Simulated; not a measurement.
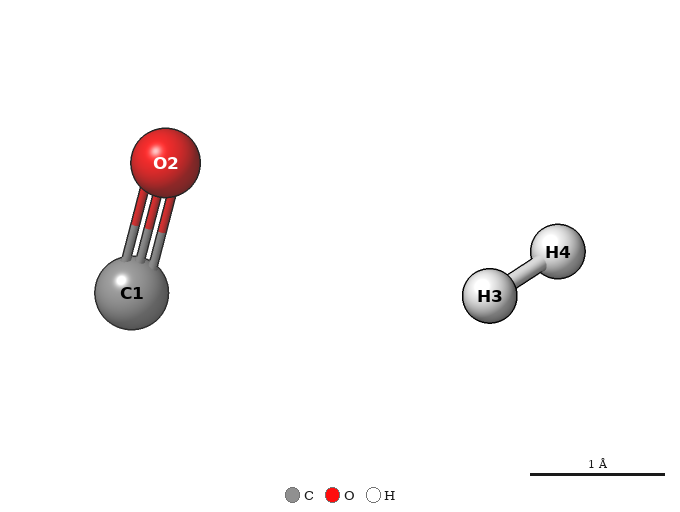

Numbered structure. The computed structure is the end point of a PBE-D4/def2-SVP optimisation. No frequency run is at hand to confirm it as a minimum.

Which atoms are bonded, and how long are the bonds?

```tsv
bond	length (Å)	order
C1–O2	1.142	triple
H3–H4	0.768	single
```

The run behind this (4 atoms in its input) took 1.2 s of wall time on 2 threads of Arm Neoverse V1. The host was shared with other jobs. The program was a development build.
